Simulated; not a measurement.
# Dielectric response of SiC (10-10) films, part 3 of 5

How well do thin wurtzite SiC (10-10) films screen a perpendicular field?

Plane-wave DFT, PBE, built-in PAW (the session's first sound run).

So far. Step 8 (Field on, atoms free, 12 atoms, field -0.05 V/Å): The dipole is -0.0350 e·Å, and the gap on the mesh 1.408 eV. Step 9 (Response with the atoms relaxed, 12 atoms, units 3): The induced dipole is that of a conductor 8.15 Å thick.

## Step 10: Relaxation, 16 atoms, units 4

This step: plane-wave DFT, PBE, built-in PAW.

System of this step: SiC (10-10), 4 units. The cell holds 16 atoms: 8 Si and 8 C. Cell: a = 3.080 Å, b = 5.050 Å, c = 26.891 Å, α = 90.0°, β = 90.0°, γ = 90.0°. It derives from SiC (wurtzite SiC). Vacuum lies along c.

The next thickness, treated alike, so that differences show the interior and the faces cancel.

Input file input.yaml:

```yaml
crystal:
  lattice:
    - [3.08, 0.0, 0.0]
    - [0.0, 5.05, 0.0]
    - [0.0, 0.0, 26.8911941455]
  atoms:
    - { symbol: Si, position: [0.0, 0.0, 0.3346820506] }
    - { symbol: C, position: [0.0, 0.375, 0.3346820506] }
    - { symbol: Si, position: [0.5, 0.5, 0.3677456405] }
    - { symbol: C, position: [0.5, 0.875, 0.3677456405] }
    - { symbol: Si, position: [0.5, 0.0, 0.4338728202] }
    - { symbol: C, position: [0.5, 0.375, 0.4338728202] }
    - { symbol: Si, position: [0.0, 0.5, 0.4669364101] }
    - { symbol: C, position: [0.0, 0.875, 0.4669364101] }
    - { symbol: Si, position: [0.0, 0.0, 0.5330635899] }
    - { symbol: C, position: [0.0, 0.375, 0.5330635899] }
    - { symbol: Si, position: [0.5, 0.5, 0.5661271798] }
    - { symbol: C, position: [0.5, 0.875, 0.5661271798] }
    - { symbol: Si, position: [0.5, 0.0, 0.6322543595] }
    - { symbol: C, position: [0.5, 0.375, 0.6322543595] }
    - { symbol: Si, position: [0.0, 0.5, 0.6653179494] }
    - { symbol: C, position: [0.0, 0.875, 0.6653179494] }
kpoints:
  mp_grid: { grid: [8, 6, 1] }
hamiltonian:
  xc: pbe
scf:
  occupations: { method: fixed }
  convergence: { dr2_threshold: 1.0e-09 }
efield:
  axis: 3
  dipole_correction: true
  ramp_position: 0.97
  ramp_width: 0.06
relax:
  f_tol: 0.003
  max_steps: 100
output:
  write_potential: true
  write_density: true
  volumetric_format: npy
```

Launch:

```sh
dft run input.yaml --threads 4 --pin off --max-ram 8192MiB --backend cpu --events-out ev --progress --plain --runs-dir out
```

Numbers of over 12 decimals in the logs are rounded to 6 here.

The log of the run:

```text
[...]
Crystal: 16 atoms, lattice volume = 418.266 Å³
Basis set: ecut = 420 eV, 8167 PW (Γ), exchange–correlation on 48×72×360 points (8 copies of the dense FFT grid, shifted against one another)
Bands: 48, of which v1, the nominal top of the filled ones, is band 32 counted from 1 (31 counted from 0)
Symmetry: 2 space group operations
[...]
- { symbol: Si, position: [0.0, -0.000183451, 0.533550] }
    - { symbol: C, position: [0.0, 0.376493, 0.533508] }
    - { symbol: Si, position: [0.5, 0.504052, 0.565769] }
    - { symbol: C, position: [0.5, 0.877989, 0.566333] }
    - { symbol: Si, position: [0.5, -0.00994883, 0.635574] }
    - { symbol: C, position: [0.5, 0.364423, 0.634181] }
    - { symbol: Si, position: [0.0, 0.522595, 0.656842] }
    - { symbol: C, position: [0.0, 0.864581, 0.663176] }
[key lines of the parts left out:]
SCF converged after 6 iterations
Free energy (F): -7092.605186 eV
Fermi energy:    0.490974 eV
Dipole field:    D = -0.000000 V/Å  (p = -0.000000 e·Å, saw-weighted, corrected)
Work function:   Φ+ = 5.5248 eV   Φ− = 5.5248 eV
```

Run time: 82 s. Hardware: 4 threads of Arm Neoverse V1, shared host; peak memory 0.9 GiB.

The steps of the relaxation:

| step | energy less that of the first step (eV) | largest force component (eV/Å) |
| --- | --- | --- |
| 1 | 0.0000 | 2.4069 |
| 2 | -0.8532 | 1.6575 |
| 3 | -1.1077 | 2.1739 |
| 4 | -1.2373 | 0.1080 |
| 5 | -1.2400 | 0.0411 |
| 6 | -1.2402 | 0.0078 |
| 7 | -1.2402 | 0.0018 |

Forces are held to the 2 operations that the run works with; a distortion that breaks them can't arise in this run.

The atoms that moved most (Å):

| atom | dx | dy | dz | length |
| --- | --- | --- | --- | --- |
| Si1 | 0.000 | 0.114 | 0.228 | 0.255 |
| Si15 | 0.000 | 0.114 | -0.228 | 0.255 |
| Si3 | 0.000 | -0.050 | -0.089 | 0.102 |
| Si13 | 0.000 | -0.050 | 0.089 | 0.102 |
| C2 | 0.000 | -0.053 | 0.058 | 0.078 |
| C16 | 0.000 | -0.053 | -0.058 | 0.078 |
| C14 | 0.000 | -0.053 | 0.052 | 0.074 |
| C4 | 0.000 | -0.053 | -0.052 | 0.074 |

The relaxation took 7 steps and lowered the energy by 1.2 eV; the largest force on the free atoms ends at 0.0018 eV/Å.

The gap is 1.47 eV, with the valence edge 5.52 eV and the conduction edge 4.06 eV under the upper vacuum level.

## Step 11: Single point on the relaxed film, 16 atoms, units 4

The next thickness, treated alike, so that differences show the interior and the faces cancel.

Input file input.yaml:

```yaml
crystal:
  lattice:
    - [3.08, 0.0, 0.0]
    - [0.0, 5.05, 0.0]
    - [0.0, 0.0, 26.8911941455]
  atoms:
    - { symbol: Si, position: [0.0, 0.0225947801, 0.3431579667] }
    - { symbol: C, position: [0.0, 0.3645809269, 0.3368241376] }
    - { symbol: Si, position: [0.5, 0.4900511729, 0.3644260165] }
    - { symbol: C, position: [0.5, 0.8644227077, 0.3658191603] }
    - { symbol: Si, position: [0.5, 0.0040518839, 0.4342306521] }
    - { symbol: C, position: [0.5, 0.3779887572, 0.4336672179] }
    - { symbol: Si, position: [0.0, 0.4998165546, 0.4664495454] }
    - { symbol: C, position: [0.0, 0.876493221, 0.466491532] }
    - { symbol: Si, position: [0.0, -0.0001834514, 0.5335504543] }
    - { symbol: C, position: [0.0, 0.3764932126, 0.5335084683] }
    - { symbol: Si, position: [0.5, 0.5040518867, 0.5657693471] }
    - { symbol: C, position: [0.5, 0.8779887604, 0.5663327826] }
    - { symbol: Si, position: [0.5, -0.0099488297, 0.6355739828] }
    - { symbol: C, position: [0.5, 0.3644227056, 0.6341808401] }
    - { symbol: Si, position: [0.0, 0.5225947806, 0.6568420338] }
    - { symbol: C, position: [0.0, 0.8645809308, 0.6631758626] }
kpoints:
  mp_grid: { grid: [8, 6, 1] }
hamiltonian:
  xc: pbe
scf:
  occupations: { method: fixed }
  convergence: { dr2_threshold: 1.0e-09 }
efield:
  axis: 3
  dipole_correction: true
  ramp_position: 0.97
  ramp_width: 0.06
output:
  eigenvalues: true
  write_potential: true
  write_density: true
  volumetric_format: npy
  elf: true
```

The log of the run:

```text
[...]
Crystal: 16 atoms, lattice volume = 418.266 Å³
Basis set: ecut = 420 eV, 8167 PW (Γ)
Bands: 48, of which v1, the nominal top of the filled ones, is band 32 counted from 1 (31 counted from 0)
Symmetry: 2 space group operations
k-points: 20 of 48 (time reversal used)
[...]
k-point 1: bands = [... 28 lower, -0.2381, -0.0333, 0.2052, 0.3417, 3.0320, 3.1596, 3.4297, 3.9284, ... 12 higher]
  k-point 2: bands = [... 28 lower, -0.5499, -0.1106, -0.0685, 0.2513, 2.8479, 2.9115, 3.7060, 3.7434, ... 12 higher]
  k-point 19: bands = [... 28 lower, -1.5681, -1.5681, 0.1472, 0.1472, 1.9856, 1.9856, 4.1548, 4.1548, ... 12 higher]
[key lines of the parts left out:]
SCF converged after 11 iterations
Free energy (F): -7092.604961 eV
Fermi energy:    0.490995 eV
Dipole field:    D = 0.000001 V/Å  (p = 0.000003 e·Å, saw-weighted, corrected)
Work function:   Φ+ = 5.5247 eV   Φ− = 5.5248 eV
```

Elapsed: 21 s, on 4 threads; peak memory 0.97 GiB; 81 s of CPU time.

The gap is 1.47 eV, with the valence edge 5.52 eV and the conduction edge 4.06 eV under the upper vacuum level.

## Step 12: Single point, 16 atoms, units 4, field 0.05 V/Å

Edit input.yaml of step 11 so:

```diff
@@ -28,3 +28,3 @@
   occupations: { method: fixed }
-  convergence: { dr2_threshold: 1.0e-09 }
+  convergence: { dr2_threshold: 1.0e-10 }
 efield:
@@ -34,4 +34,4 @@
   ramp_width: 0.06
+  amplitude: 0.05
 output:
-  eigenvalues: true
   write_potential: true
@@ -39,2 +39 @@
   volumetric_format: npy
-  elf: true
```

The log of the run:

```text
[...]
Crystal: 16 atoms, lattice volume = 418.266 Å³
Basis set: ecut = 420 eV, 8167 PW (Γ)
Bands: 48, of which v1, the nominal top of the filled ones, is band 32 counted from 1 (31 counted from 0)
Symmetry: 2 space group operations
k-points: 20 of 48 (time reversal used)
[...]
k-point 0: bands = [... 28 lower, -0.0510, 0.1181, 0.3312, 0.4921, 3.0293, 3.2228, 3.4041, 4.0714, ... 12 higher]
  k-point 1: bands = [... 28 lower, -0.2383, -0.0347, 0.2054, 0.3430, 3.0247, 3.1662, 3.4293, 3.9284, ... 12 higher]
  k-point 2: bands = [... 28 lower, -0.5501, -0.1103, -0.0702, 0.2528, 2.8348, 2.9241, 3.7046, 3.7442, ... 12 higher]
  k-point 19: bands = [... 28 lower, -1.5783, -1.5580, 0.1216, 0.1724, 1.9609, 2.0101, 4.1523, 4.1567, ... 12 higher]
[key lines of the parts left out:]
SCF converged after 14 iterations
Free energy (F): -7092.606049 eV
Fermi energy:    0.492434 eV
Dipole field:    D = 0.018818 V/Å  (p = 0.043496 e·Å, saw-weighted, corrected)
```

Run time: 23 s. Hardware: 4 threads; peak memory 0.96 GiB; 91 s of CPU time.

The dipole is 0.0435 e·Å, and the gap on the mesh 1.463 eV.

## Step 13: Single point, 16 atoms, units 4, field -0.05 V/Å

Edit input.yaml of step 12 so:

```diff
@@ -34,3 +34,3 @@
   ramp_width: 0.06
-  amplitude: 0.05
+  amplitude: -0.05
 output:
```

The log of the run:

```text
[...]
Crystal: 16 atoms, lattice volume = 418.266 Å³
Basis set: ecut = 420 eV, 8167 PW (Γ)
Bands: 48, of which v1, the nominal top of the filled ones, is band 32 counted from 1 (31 counted from 0)
Symmetry: 2 space group operations
k-points: 20 of 48 (time reversal used)
[...]
k-point 0: bands = [... 28 lower, -0.0510, 0.1181, 0.3312, 0.4921, 3.0293, 3.2228, 3.4041, 4.0714, ... 12 higher]
  k-point 1: bands = [... 28 lower, -0.2383, -0.0347, 0.2054, 0.3430, 3.0247, 3.1662, 3.4293, 3.9284, ... 12 higher]
  k-point 2: bands = [... 28 lower, -0.5501, -0.1103, -0.0702, 0.2528, 2.8349, 2.9241, 3.7046, 3.7442, ... 12 higher]
  k-point 19: bands = [... 28 lower, -1.5783, -1.5580, 0.1216, 0.1724, 1.9609, 2.0101, 4.1523, 4.1567, ... 12 higher]
[key lines of the parts left out:]
SCF converged after 14 iterations
Free energy (F): -7092.606049 eV
Fermi energy:    0.492434 eV
Dipole field:    D = -0.018818 V/Å  (p = -0.043496 e·Å, saw-weighted, corrected)
```

Run time: 23 s. Hardware: 4 threads; peak memory 0.96 GiB; 91 s of CPU time.

The dipole is -0.0435 e·Å, and the gap on the mesh 1.463 eV.

## Step 14: Response with the atoms held, 16 atoms, units 4

This step: plane-wave DFT, PBE, built-in PAW; response to a field along the normal, atoms held.

Local field over the applied field, running mean. From the potentials at -0.05 and 0.05 V/Å; running mean over 2.667 Å, taken twice. Table of local field over applied field by z:

```
z (Å)  local field over applied field
    5                           0.985
    6                           0.924
    7                           0.756
    8                           0.494
    9                           0.254
   10                           0.132
   11                           0.110
   12                           0.117
   13                           0.123
   14                           0.123
   15                           0.117
   16                           0.110
   17                           0.139
   18                           0.275
   19                           0.524
   20                           0.780
   21                           0.935
   22                           0.988
```

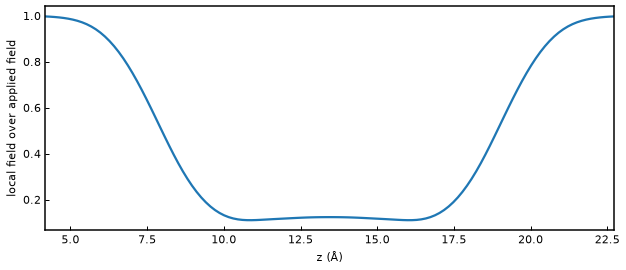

Local field over applied field against z.

The induced dipole is that of a conductor 10.12 Å thick.

## Step 15: Relaxation, 24 atoms, units 6

This step: plane-wave DFT, PBE, built-in PAW.

System of this step: SiC (10-10), 6 units. The cell holds 24 atoms: 12 Si and 12 C. Its edges and angles: a = 3.080 Å, b = 5.050 Å, c = 32.226 Å, α = 90.0°, β = 90.0°, γ = 90.0°. It derives from SiC (wurtzite SiC). Vacuum lies along c.

The next thickness, treated alike, so that differences show the interior and the faces cancel.

Input file input.yaml:

```yaml
crystal:
  lattice:
    - [3.08, 0.0, 0.0]
    - [0.0, 5.05, 0.0]
    - [0.0, 0.0, 32.2259106328]
  atoms:
    - { symbol: Si, position: [0.0, 0.0, 0.2792783764] }
    - { symbol: C, position: [0.0, 0.375, 0.2792783764] }
    - { symbol: Si, position: [0.5, 0.5, 0.3068685794] }
    - { symbol: C, position: [0.5, 0.875, 0.3068685794] }
    - { symbol: Si, position: [0.5, 0.0, 0.3620489853] }
    - { symbol: C, position: [0.5, 0.375, 0.3620489853] }
    - { symbol: Si, position: [0.0, 0.5, 0.3896391882] }
    - { symbol: C, position: [0.0, 0.875, 0.3896391882] }
    - { symbol: Si, position: [0.0, 0.0, 0.4448195941] }
    - { symbol: C, position: [0.0, 0.375, 0.4448195941] }
    - { symbol: Si, position: [0.5, 0.5, 0.4724097971] }
    - { symbol: C, position: [0.5, 0.875, 0.4724097971] }
    - { symbol: Si, position: [0.5, 0.0, 0.5275902029] }
    - { symbol: C, position: [0.5, 0.375, 0.5275902029] }
    - { symbol: Si, position: [0.0, 0.5, 0.5551804059] }
    - { symbol: C, position: [0.0, 0.875, 0.5551804059] }
    - { symbol: Si, position: [0.0, 0.0, 0.6103608118] }
    - { symbol: C, position: [0.0, 0.375, 0.6103608118] }
    - { symbol: Si, position: [0.5, 0.5, 0.6379510147] }
    - { symbol: C, position: [0.5, 0.875, 0.6379510147] }
    - { symbol: Si, position: [0.5, 0.0, 0.6931314206] }
    - { symbol: C, position: [0.5, 0.375, 0.6931314206] }
    - { symbol: Si, position: [0.0, 0.5, 0.7207216236] }
    - { symbol: C, position: [0.0, 0.875, 0.7207216236] }
kpoints:
  mp_grid: { grid: [8, 6, 1] }
hamiltonian:
  xc: pbe
scf:
  occupations: { method: fixed }
  convergence: { dr2_threshold: 1.0e-09 }
efield:
  axis: 3
  dipole_correction: true
  ramp_position: 0.97
  ramp_width: 0.06
relax:
  f_tol: 0.003
  max_steps: 100
output:
  write_potential: true
  write_density: true
  volumetric_format: npy
```

The log of the run:

```text
[...]
Crystal: 24 atoms, lattice volume = 501.242 Å³
Basis set: ecut = 420 eV, 9773 PW (Γ), exchange–correlation on 48×72×432 points (8 copies of the dense FFT grid, shifted against one another)
Bands: 72, of which v1, the nominal top of the filled ones, is band 48 counted from 1 (47 counted from 0)
Symmetry: 2 space group operations
[...]
- { symbol: Si, position: [0.0, -0.00147695, 0.611110] }
    - { symbol: C, position: [0.0, 0.375786, 0.611061] }
    - { symbol: Si, position: [0.5, 0.503772, 0.638092] }
    - { symbol: C, position: [0.5, 0.877538, 0.638634] }
    - { symbol: Si, position: [0.5, -0.010843, 0.696323] }
    - { symbol: C, position: [0.5, 0.363653, 0.695109] }
    - { symbol: Si, position: [0.0, 0.521830, 0.714093] }
    - { symbol: C, position: [0.0, 0.863786, 0.719406] }
[key lines of the parts left out:]
SCF converged after 6 iterations
Free energy (F): -10641.208684 eV
Fermi energy:    1.931792 eV
Dipole field:    D = -0.000000 V/Å  (p = -0.000001 e·Å, saw-weighted, corrected)
Work function:   Φ+ = 5.6101 eV   Φ− = 5.6101 eV
```

It took 2.8 min on 4 threads; peak memory 1.3 GiB.

Relaxation path:

```
step  energy less that of the first step (eV)  largest force component (eV/Å)
   1                                   0.0000                          2.3963
   2                                  -0.8550                          1.6592
   3                                  -1.1115                          2.1161
   4                                  -1.2302                          0.2146
   5                                  -1.2375                          0.0292
   6                                  -1.2377                          0.0053
   7                                  -1.2377                          0.0021
```

The run keeps the 2 symmetry operations that it works with, so distortions that break them were not tested.

The atoms that moved most (Å):

```csv
atom,dx,dy,dz,length
Si23,0.000,0.110,-0.214,0.240
Si1,0.000,0.110,0.214,0.240
Si3,0.000,-0.055,-0.103,0.117
Si21,0.000,-0.055,0.103,0.117
C4,0.000,-0.057,-0.064,0.086
C22,0.000,-0.057,0.064,0.086
C2,0.000,-0.057,0.042,0.071
C24,0.000,-0.057,-0.042,0.071
```

Running mean over 2.667 Å of the planar mean; the ramp of the sawtooth is left out. The electron's electrostatic potential energy less the highest filled level by z:

```
z (Å)  electron's electrostatic potential energy less the highest filled level (eV)
  5.0                                                                          5.61
  7.5                                                                          3.48
 10.0                                                                         -8.08
 12.5                                                                         -7.68
 15.0                                                                         -7.68
 17.5                                                                         -7.68
 20.0                                                                         -7.67
 22.5                                                                         -7.73
 25.0                                                                          4.57
 27.5                                                                          5.61
```

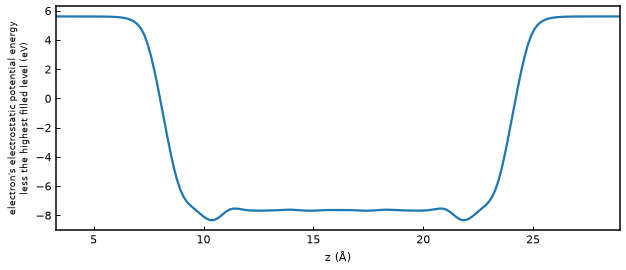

Electron's electrostatic potential energy less the highest filled level, plotted against z.

The relaxation took 7 steps and lowered the energy by 1.2 eV; the largest force on the free atoms ends at 0.0021 eV/Å.

The gap is 1.56 eV, with the valence edge 5.61 eV and the conduction edge 4.05 eV under the upper vacuum level.

## Step 16: Comparing the runs

Times are for 4 threads of Arm Neoverse V1, shared host. The series side by side:

```
no.  units  gap by band count (eV)  ionisation energy, upper face (eV)  electron affinity, upper face (eV)     time  memory (GiB)
  1      3                   1.416                               5.418                               4.002     51 s          0.75
  2      4                   1.467                               5.525                               4.058     82 s           0.9
  3      6                   1.555                               5.610                               4.055  2.8 min           1.3
```

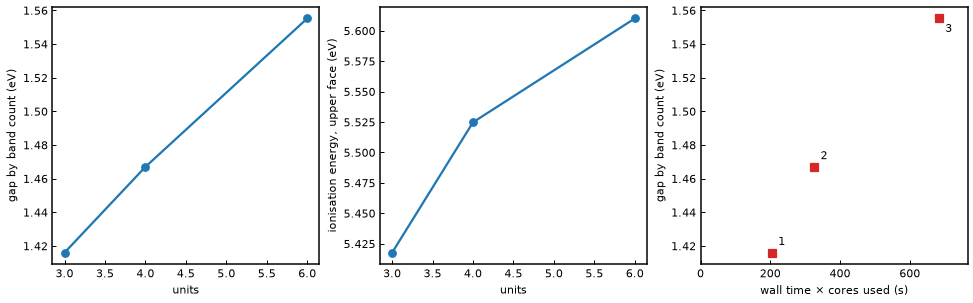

The series as plots; the last panel sets the first result against cost, with the runs numbered as in the table.

The valence density, planar mean (3) oscillates, so the rows of the table below give means over windows of 2 Å about each position, cut where the curve ends. Its maxima inside the range that stand out by 2 % of the span (Å: e/Å³): 9.4: 0.576, 12.1: 0.544, 14.8: 0.575. Its minima: 10.8: 0.235, 13.5: 0.235.

The runs together. The valence density, planar mean by z; means over each step:

```
z (Å)  3 (e/Å³)  4 (e/Å³)  6 (e/Å³)
    4    3.4e-6    3.7e-6    3.9e-6
    6    7.3e-4    7.6e-4    8.0e-4
    8     0.129     0.130     0.134
   10     0.414     0.413     0.412
   12     0.425     0.425     0.424
   14     0.388     0.374     0.375
   16     0.185     0.345     0.341
   18   0.00136     0.361     0.397
   20    6.2e-6   0.00883     0.424
   22         0    3.9e-5     0.387
   24         0         0     0.323
```

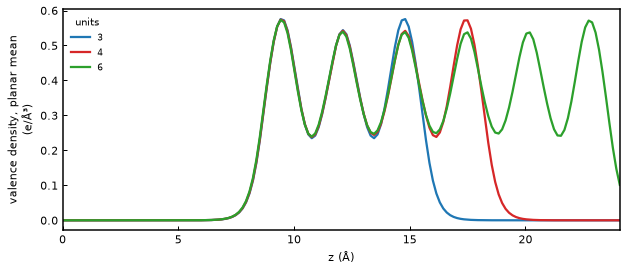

Valence density, planar mean, plotted against z.

(Part 3 of 5 ends here.)

[Logs are printed without paths, hosts, clocks, repeated set-up lines and the standing remarks that a program may print on its own settings, such as how far it seeks lower states.]

[Hosts, paths, dates, database ids (printed as entryN), source tags and the programs' standing remarks are cut or masked in the printed files.]

[Maps of the electrostatic potential energy from the program leave out the sawtooth potential of an applied field or a dipole correction, so their vacuum need not be flat; planar profiles and work functions include it.]
